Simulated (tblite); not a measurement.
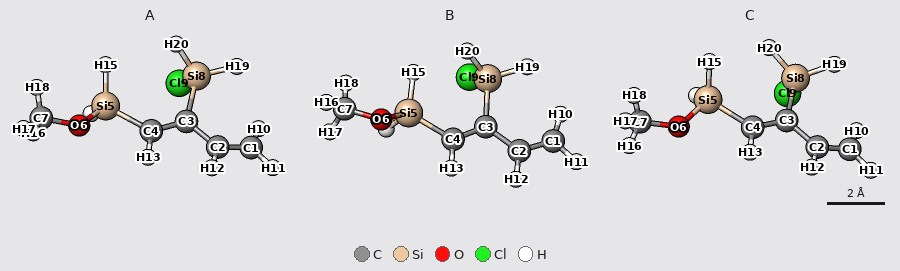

3 geometries from one relaxation of C5H11ClOSi2, in shuffled order. The picture is a ball-and-stick view, seen at a tilt.

Theory: GFN2-xTB geometry optimisation, gas phase in tblite 0.8.0. 

Order the frames from highest to lowest energy.

B, A, C. They are steps 0, 92, 169, at +90.2 kJ/mol, +4.06 kJ/mol relative to the last. Over 169 geometry steps the energy falls by 90.2 kJ/mol. An H atom moves most after the best rigid fit: 1.56 Å. Largest moves by element: H 1.56 Å, Cl 0.90 Å, O 0.60 Å, C 0.48 Å, Si 0.48 Å. Among the contacts that change: Si–Si 3.215 → 3.490 Å, O–Si 1.741 → 1.624 Å, Cl–Si 2.096 → 2.017 Å, C–Si 1.826 → 1.870 Å. Among the angles between lasting bonds that change: Si–O–C 105.5° → 128.1°, C–Si–O 111.1° → 99.5°, O–Si–H 105.0° → 111.0°. Among other motions, groups turn about C–Si by about 50°, C–O by about 20°. Cost: 3.3 s on 1 thread of Arm Neoverse N1, on a shared host.
